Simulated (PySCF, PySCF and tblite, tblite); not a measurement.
**C5H9FO: telling isomers apart by computed NMR**

Aim: see whether computed shieldings tell isomers of C5H9FO apart.

Computed with tblite 0.8.0 (tight binding) and PySCF 2.14.0 (DFT, with response routines of our own); each step states its level. Atoms count from 0 throughout.

## 1. The starting structure

16 atoms, charge 0, multiplicity 1; geometry from: MMFF94s geometry. This is the first candidate.

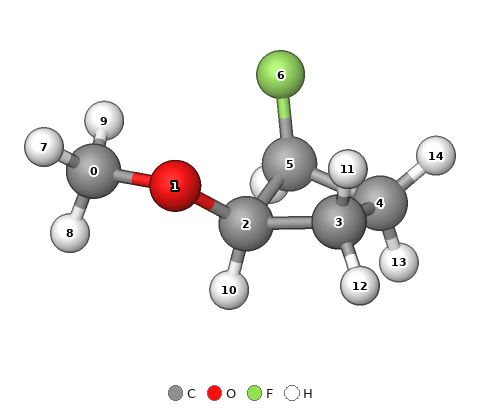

The starting geometry (carbon grey, oxygen red, fluorine green, hydrogen white), atoms numbered.

## 2. GFN2-xTB relaxation, isomer A, conformer 1

The job: settings as JSON, then the geometry in Å.

```
{"job": {"xc": "GFN2-xTB", "basis": "xTB", "kind": "relax"}, "charge": 0, "multiplicity": 1}
C      2.381400     0.009900    -0.580900
O      1.092300    -0.445400    -1.008300
C      0.088600    -0.506700     0.028900
C     -1.361100    -0.729900    -0.495700
C     -1.849300     0.212100     0.626100
C     -0.444200     0.844900     0.609200
F     -0.298400     1.940700    -0.182200
H      3.068100    -0.049800    -1.421500
H      2.755900    -0.613000     0.237100
H      2.306000     1.054400    -0.252800
H      0.356800    -1.223100     0.806700
H     -1.541600    -0.370200    -1.501700
H     -1.732500    -1.763200    -0.404500
H     -2.097200    -0.290500     1.555800
H     -2.670600     0.889200     0.340100
H     -0.061900     1.049500     1.632000
```

On the command line:

```
> OMP_NUM_THREADS=1 python ens_run.py task.json out
```

One launch serves the whole session.

Output:

```text
step      E/eV     max force
  0    -654.71465    2.327
  1    -654.84888    0.601
  2    -654.88309    0.508
  3    -654.91907    0.357
  4    -654.92620    0.225
  5    -654.93330    0.243
  6    -654.94038    0.281
  7    -654.94716    0.277
  8    -654.95135    0.156
  9    -654.95395    0.127
 10    -654.95572    0.135
 11    -654.95725    0.154
 12    -654.95866    0.107
 13    -654.96009    0.110
 14    -654.96140    0.095
 15    -654.96233    0.085
 16    -654.96294    0.071
 17    -654.96350    0.072
 18    -654.96422    0.083
 19    -654.96517    0.103
 20    -654.96629    0.095
 21    -654.96750    0.097
 22    -654.96883    0.109
 23    -654.97035    0.126
 24    -654.97187    0.145
 25    -654.97321    0.103
 26    -654.97448    0.097
 27    -654.97591    0.101
 28    -654.97758    0.121
 29    -654.97922    0.110
 30    -654.98047    0.081
 31    -654.98124    0.066
 32    -654.98183    0.059
 33    -654.98243    0.073
 34    -654.98306    0.069
 35    -654.98375    0.089
 36    -654.98453    0.086
 37    -654.98538    0.064
 38    -654.98624    0.070
 39    -654.98708    0.075
 40    -654.98776    0.072
 41    -654.98846    0.075
 42    -654.98912    0.056
 43    -654.98999    0.055
 44    -654.99047    0.061
 45    -654.99138    0.073
 46    -654.99217    0.068
 47    -654.99271    0.062
 48    -654.99290    0.050
 49    -654.99318    0.032
 50    -654.99318    0.032
 51    -654.99324    0.028
 52    -654.99344    0.020
 53    -654.99349    0.021
 54    -654.99357    0.020
 55    -654.99361    0.018
 56    -654.99366    0.017
 57    -654.99370    0.017
 58    -654.99373    0.016
 59    -654.99377    0.015
 60    -654.99380    0.015
 61    -654.99384    0.017
 62    -654.99388    0.015
 63    -654.99392    0.018
 64    -654.99396    0.019
 65    -654.99401    0.016
 66    -654.99405    0.017
 67    -654.99410    0.014
 68    -654.99415    0.018
 69    -654.99419    0.018
 70    -654.99423    0.015
 71    -654.99426    0.010
 72    -654.99427    0.010
 73    -654.99429    0.009
 74    -654.99430    0.008
 75    -654.99431    0.007
 76    -654.99432    0.006
 77    -654.99432    0.005
 78    -654.99433    0.005
 79    -654.99433    0.004
```

Gain 0.280 eV; displacement 0.31 Å root mean square.

GFN2-xTB relaxation, isomer A, conformer 2:

The job: settings as JSON, then the geometry in Å.

```
{"job": {"xc": "GFN2-xTB", "basis": "xTB", "kind": "relax"}, "charge": 0, "multiplicity": 1}
C      2.372500     0.062000    -0.280500
O      1.076600     0.402000    -0.802200
C      0.001100    -0.466700    -0.375900
C     -1.402200    -0.020600    -0.903500
C     -1.611100     0.687200     0.458000
C     -0.581500    -0.281300     1.058100
F      0.254500     0.246000     1.987700
H      3.105600     0.748000    -0.715300
H      2.629500    -0.965400    -0.549800
H      2.379700     0.180200     0.811100
H      0.219400    -1.507700    -0.630500
H     -1.411400     0.618500    -1.772500
H     -2.092800    -0.863800    -1.057400
H     -2.615000     0.629200     0.863200
H     -1.287300     1.743900     0.454100
H     -1.045100    -1.202600     1.443900
```

Output:

```text
step      E/eV     max force
  0    -654.78174    1.146
  1    -654.84587    0.570
  2    -654.89851    0.520
  3    -654.91745    0.444
  4    -654.93226    0.296
  5    -654.93846    0.238
  6    -654.94833    0.213
  7    -654.95446    0.204
  8    -654.95899    0.172
  9    -654.96173    0.132
 10    -654.96427    0.125
 11    -654.96694    0.132
 12    -654.96971    0.148
 13    -654.97192    0.121
 14    -654.97336    0.095
 15    -654.97424    0.083
 16    -654.97482    0.053
 17    -654.97527    0.052
 18    -654.97572    0.055
 19    -654.97619    0.058
 20    -654.97676    0.073
 21    -654.97755    0.079
 22    -654.97863    0.124
 23    -654.97985    0.133
 24    -654.98087    0.090
 25    -654.98161    0.063
 26    -654.98220    0.058
 27    -654.98273    0.060
 28    -654.98327    0.061
 29    -654.98377    0.056
 30    -654.98423    0.052
 31    -654.98469    0.054
 32    -654.98518    0.061
 33    -654.98571    0.073
 34    -654.98628    0.083
 35    -654.98689    0.080
 36    -654.98754    0.065
 37    -654.98831    0.068
 38    -654.98924    0.085
 39    -654.99031    0.096
 40    -654.99135    0.096
 41    -654.99214    0.066
 42    -654.99272    0.058
 43    -654.99327    0.061
 44    -654.99386    0.079
 45    -654.99447    0.085
 46    -654.99499    0.076
 47    -654.99546    0.045
 48    -654.99583    0.039
 49    -654.99583    0.039
 50    -654.99594    0.033
 51    -654.99612    0.021
 52    -654.99616    0.020
 53    -654.99624    0.015
 54    -654.99628    0.014
 55    -654.99632    0.016
 56    -654.99635    0.016
 57    -654.99638    0.012
 58    -654.99640    0.012
 59    -654.99642    0.012
 60    -654.99643    0.009
 61    -654.99645    0.009
 62    -654.99646    0.009
 63    -654.99647    0.010
 64    -654.99649    0.011
 65    -654.99650    0.010
 66    -654.99651    0.010
 67    -654.99653    0.008
 68    -654.99655    0.011
 69    -654.99657    0.015
 70    -654.99658    0.017
 71    -654.99660    0.014
 72    -654.99661    0.011
 73    -654.99663    0.010
 74    -654.99664    0.010
 75    -654.99665    0.007
 76    -654.99666    0.007
 77    -654.99666    0.007
 78    -654.99667    0.005
 79    -654.99667    0.005
 80    -654.99667    0.004
```

Relaxing gained 0.215 eV and moved the atoms by 0.23 Å on average (rms).

## 3. GFN2-xTB relaxation, isomer A, conformer 3

The job: settings as JSON, then the geometry in Å.

```
{"job": {"xc": "GFN2-xTB", "basis": "xTB", "kind": "relax"}, "charge": 0, "multiplicity": 1}
C      2.391600    -0.043300    -0.319700
O      1.123000     0.588200    -0.554300
C      0.111200     0.316800     0.446900
C     -0.672400    -1.002900     0.269400
C     -1.742400    -0.225600    -0.492600
C     -1.267100     1.044400     0.232600
F     -1.249800     2.188200    -0.496200
H      2.274700    -1.122800    -0.290900
H      2.818100     0.307700     0.624500
H      3.052500     0.225800    -1.132600
H      0.498300     0.471500     1.451900
H     -0.174800    -1.800000    -0.291200
H     -1.031500    -1.430600     1.235400
H     -2.771900    -0.520800    -0.313400
H     -1.574400    -0.185400    -1.580200
H     -1.792700     1.197800     1.198900
```

Output:

```text
step      E/eV     max force
  0    -654.71875    1.145
  1    -654.79001    0.708
  2    -654.84087    0.569
  3    -654.86184    0.502
  4    -654.87482    0.315
  5    -654.88047    0.215
  6    -654.88893    0.198
  7    -654.89491    0.174
  8    -654.89917    0.143
  9    -654.90189    0.112
 10    -654.90426    0.114
 11    -654.90657    0.118
 12    -654.90908    0.135
 13    -654.91153    0.130
 14    -654.91345    0.095
 15    -654.91459    0.077
 16    -654.91521    0.058
 17    -654.91563    0.043
 18    -654.91605    0.049
 19    -654.91652    0.064
 20    -654.91706    0.074
 21    -654.91772    0.079
 22    -654.91852    0.070
 23    -654.91941    0.083
 24    -654.92022    0.079
 25    -654.92084    0.058
 26    -654.92135    0.055
 27    -654.92185    0.051
 28    -654.92237    0.068
 29    -654.92287    0.061
 30    -654.92328    0.050
 31    -654.92359    0.038
 32    -654.92359    0.038
 33    -654.92372    0.032
 34    -654.92400    0.032
 35    -654.92412    0.034
 36    -654.92443    0.044
 37    -654.92473    0.045
 38    -654.92514    0.045
 39    -654.92557    0.046
 40    -654.92600    0.048
 41    -654.92634    0.053
 42    -654.92660    0.045
 43    -654.92680    0.031
 44    -654.92697    0.032
 45    -654.92714    0.029
 46    -654.92731    0.033
 47    -654.92746    0.032
 48    -654.92759    0.031
 49    -654.92771    0.026
 50    -654.92785    0.025
 51    -654.92800    0.030
 52    -654.92814    0.034
 53    -654.92828    0.028
 54    -654.92843    0.028
 55    -654.92863    0.041
 56    -654.92887    0.040
 57    -654.92910    0.036
 58    -654.92932    0.039
 59    -654.92959    0.042
 60    -654.92997    0.055
 61    -654.93044    0.056
 62    -654.93094    0.055
 63    -654.93140    0.054
 64    -654.93186    0.048
 65    -654.93232    0.058
 66    -654.93269    0.042
 67    -654.93289    0.032
 68    -654.93301    0.029
 69    -654.93311    0.022
 70    -654.93320    0.025
 71    -654.93326    0.022
 72    -654.93331    0.017
 73    -654.93335    0.014
 74    -654.93338    0.014
 75    -654.93342    0.014
 76    -654.93344    0.011
 77    -654.93346    0.009
 78    -654.93348    0.007
 79    -654.93349    0.006
 80    -654.93350    0.008
 81    -654.93350    0.008
 82    -654.93351    0.007
 83    -654.93351    0.005
 84    -654.93352    0.007
 85    -654.93353    0.006
 86    -654.93354    0.007
 87    -654.93356    0.008
 88    -654.93357    0.009
 89    -654.93358    0.008
 90    -654.93360    0.009
 91    -654.93361    0.009
 92    -654.93363    0.009
 93    -654.93364    0.009
 94    -654.93365    0.009
 95    -654.93367    0.010
 96    -654.93368    0.009
 97    -654.93369    0.005
 98    -654.93369    0.004
 99    -654.93369    0.004
```

Gain 0.215 eV; displacement 0.26 Å root mean square.

**GFN2-xTB relaxation, isomer A, conformer 4**

The job: settings as JSON, then the geometry in Å.

```
{"job": {"xc": "GFN2-xTB", "basis": "xTB", "kind": "relax"}, "charge": 0, "multiplicity": 1}
C     -2.440100     0.191600    -0.173600
O     -1.276200    -0.230500    -0.849500
C     -0.107400    -0.459500     0.002700
C      0.599600     0.807800     0.539800
C      1.927800     0.045300     0.365600
C      1.215500    -0.790000    -0.734700
F      1.356500    -0.307000    -1.996700
H     -3.243200     0.299800    -0.905600
H     -2.276500     1.161500     0.304200
H     -2.751900    -0.544700     0.581500
H     -0.347000    -1.195200     0.780100
H      0.491800     1.684900    -0.084200
H      0.355200     1.071000     1.590200
H      2.243300    -0.537900     1.229300
H      2.767100     0.663800     0.019100
H      1.477900    -1.852000    -0.679500
```

Output:

```text
step      E/eV     max force
  0    -654.65134    2.575
  1    -654.80273    0.597
  2    -654.84301    0.461
  3    -654.87452    0.464
  4    -654.88373    0.190
  5    -654.88843    0.202
  6    -654.89486    0.246
  7    -654.90042    0.248
  8    -654.90470    0.178
  9    -654.90731    0.112
 10    -654.90911    0.114
 11    -654.91053    0.111
 12    -654.91178    0.126
 13    -654.91301    0.123
 14    -654.91413    0.084
 15    -654.91494    0.077
 16    -654.91545    0.068
 17    -654.91586    0.063
 18    -654.91638    0.068
 19    -654.91709    0.073
 20    -654.91797    0.080
 21    -654.91897    0.087
 22    -654.92011    0.098
 23    -654.92157    0.142
 24    -654.92341    0.152
 25    -654.92531    0.118
 26    -654.92694    0.115
 27    -654.92840    0.111
 28    -654.92977    0.119
 29    -654.93108    0.119
 30    -654.93216    0.078
 31    -654.93285    0.056
 32    -654.93325    0.046
 33    -654.93353    0.038
 34    -654.93353    0.038
 35    -654.93363    0.027
 36    -654.93381    0.022
 37    -654.93389    0.026
 38    -654.93408    0.032
 39    -654.93420    0.029
 40    -654.93434    0.031
 41    -654.93448    0.032
 42    -654.93463    0.033
 43    -654.93475    0.031
 44    -654.93485    0.026
 45    -654.93494    0.027
 46    -654.93505    0.033
 47    -654.93519    0.035
 48    -654.93534    0.031
 49    -654.93551    0.034
 50    -654.93567    0.035
 51    -654.93580    0.029
 52    -654.93591    0.021
 53    -654.93599    0.024
 54    -654.93607    0.020
 55    -654.93613    0.017
 56    -654.93617    0.013
 57    -654.93621    0.016
 58    -654.93625    0.019
 59    -654.93629    0.016
 60    -654.93632    0.012
 61    -654.93635    0.014
 62    -654.93638    0.021
 63    -654.93641    0.026
 64    -654.93646    0.025
 65    -654.93652    0.022
 66    -654.93658    0.020
 67    -654.93663    0.017
 68    -654.93666    0.015
 69    -654.93668    0.012
 70    -654.93670    0.011
 71    -654.93671    0.010
 72    -654.93672    0.008
 73    -654.93673    0.009
 74    -654.93674    0.009
 75    -654.93675    0.007
 76    -654.93676    0.006
 77    -654.93676    0.006
 78    -654.93677    0.008
 79    -654.93678    0.011
 80    -654.93680    0.014
 81    -654.93681    0.014
 82    -654.93683    0.013
 83    -654.93685    0.012
 84    -654.93688    0.017
 85    -654.93691    0.021
 86    -654.93694    0.020
 87    -654.93697    0.016
 88    -654.93701    0.015
 89    -654.93706    0.018
 90    -654.93710    0.019
 91    -654.93714    0.013
 92    -654.93717    0.013
 93    -654.93719    0.014
 94    -654.93721    0.012
 95    -654.93723    0.010
 96    -654.93724    0.008
 97    -654.93725    0.005
 98    -654.93726    0.005
 99    -654.93726    0.004
```

Gain 0.286 eV; displacement 0.23 Å root mean square.

## 4. Shieldings, isomer A, conformer 1: B3LYP/pcSseg-1 in benzene

The job: settings as JSON, then the geometry in Å.

```
{"job": {"xc": "B3LYP", "basis": "pcSseg-1", "solvent": "benzene", "kind": "nmr", "pop": true}, "charge": 0, "multiplicity": 1}
C      2.278067     0.071696    -0.669603
O      0.968035    -0.299710    -1.029725
C      0.118774    -0.507176     0.055011
C     -1.315766    -0.862204    -0.371552
C     -1.862104     0.313664     0.455423
C     -0.431146     0.748852     0.794713
F     -0.075843     1.939729     0.215406
H      2.842227     0.134752    -1.597531
H      2.732463    -0.681782    -0.013343
H      2.297689     1.042938    -0.166012
H      0.565148    -1.220511     0.766139
H     -1.443404    -0.739933    -1.443456
H     -1.653727    -1.850324    -0.072200
H     -2.445520     0.024820     1.325916
H     -2.407267     1.060292    -0.115995
H     -0.175225     0.833842     1.855397
```

Output:

```text
coarse grid: 13184 points
cycle   1  E = -370.7685317679  dE =  8.553e-01  |g| = 7.386e-01  |ddm| = 3.518e+00
cycle   2  E = -370.6509868622  dE =  1.175e-01  |g| = 1.121e+00  |ddm| = 1.478e+00
cycle   3  E = -370.8632689584  dE = -2.123e-01  |g| = 1.064e-01  |ddm| = 9.761e-01
cycle   4  E = -370.8651675315  dE = -1.899e-03  |g| = 4.412e-02  |ddm| = 1.005e-01
cycle   5  E = -370.8655913333  dE = -4.238e-04  |g| = 6.281e-03  |ddm| = 3.566e-02
cycle   6  E = -370.8655977424  dE = -6.409e-06  |g| = 2.622e-03  |ddm| = 6.058e-03
final grid: 127200 points
cycle   7  E = -370.9371912247  dE = -4.097e-05  |g| = 7.447e-03  |ddm| = 2.405e-02
cycle   8  E = -370.9371782448  dE =  1.298e-05  |g| = 1.127e-02  |ddm| = 1.185e-02
cycle   9  E = -370.9372020320  dE = -2.379e-05  |g| = 9.698e-04  |ddm| = 7.468e-03
cycle  10  E = -370.9372022138  dE = -1.817e-07  |g| = 2.025e-04  |ddm| = 9.574e-04
cycle  11  E = -370.9372022223  dE = -8.514e-09  |g| = 4.005e-05  |ddm| = 1.715e-04
cycle  12  E = -370.9372022226  dE = -2.946e-10  |g| = 1.741e-05  |ddm| = 4.053e-05
converged SCF energy = -370.9372022226

GIAO shielding tensors (ppm)
atom      isotropic    diamagn.    paramagn.     s11        s22        s33       span
  0 C      120.918     243.651    -122.732     87.427     96.255    179.073     91.646
  1 O      291.611     396.926    -105.315    257.527    307.853    309.453     51.926
  2 C      101.757     247.071    -145.313     79.622     89.037    136.613     56.991
  3 C      153.357     249.541     -96.184    133.775    147.676    178.619     44.844
  4 C      154.985     251.680     -96.695    133.689    153.558    177.707     44.019
  5 C       85.515     244.173    -158.659     49.898     74.253    132.393     82.496
  6 F      394.581     474.737     -80.155    353.220    384.407    446.118     92.898
  7 H       27.953      28.404      -0.451     24.223     25.318     34.317     10.094
  8 H       28.582      29.137      -0.556     24.973     26.285     34.487      9.513
  9 H       28.039      30.147      -2.108     23.256     27.311     33.549     10.293
 10 H       27.972      32.317      -4.345     25.295     28.070     30.552      5.257
 11 H       29.565      30.620      -1.055     26.885     28.016     33.795      6.910
 12 H       29.514      29.947      -0.433     26.485     27.295     34.763      8.278
 13 H       29.587      29.509       0.077     26.483     27.508     34.769      8.286
 14 H       29.592      29.373       0.219     26.872     27.100     34.803      7.931
 15 H       26.587      30.797      -4.211     23.484     27.059     29.218      5.734
```

It took 22 s on 1 thread of AMD EPYC 9R45, shared host.

Key values: HOMO -7.00 eV, LUMO 0.92 eV; dipole 2.25 D.

Orbitals, density, ELF and potential are computed afterwards from the orbital file.

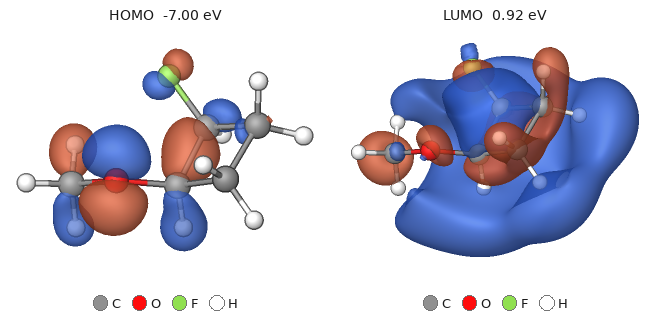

B3LYP/pcSseg-1 orbitals near the gap, drawn at the value that encloses 70 % of each; the two colours are the two signs.

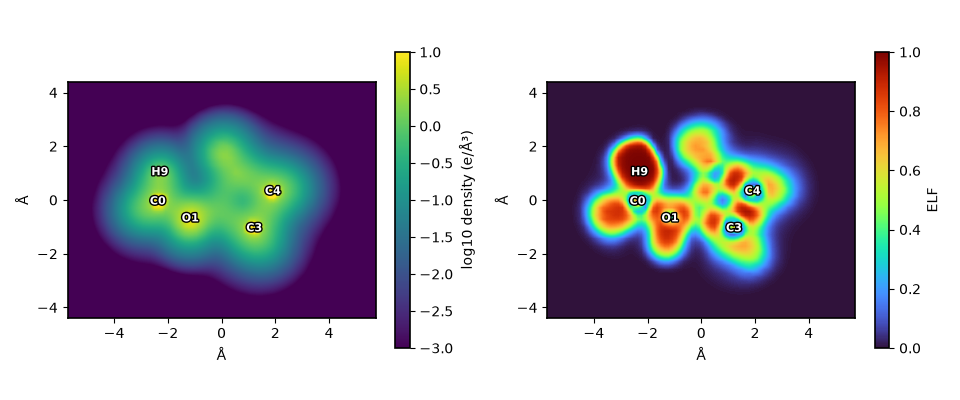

Density (left) and ELF (right) in a plane through or near 5 of the atoms.

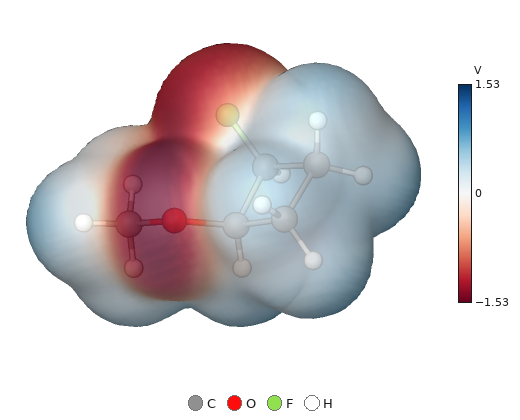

Electrostatic potential on the surface of density 0.002 e/bohr³; red is low, blue high. It runs from -1.53 V near O1 to 1.07 V near H10.

(Continued in part 2 of 4.)
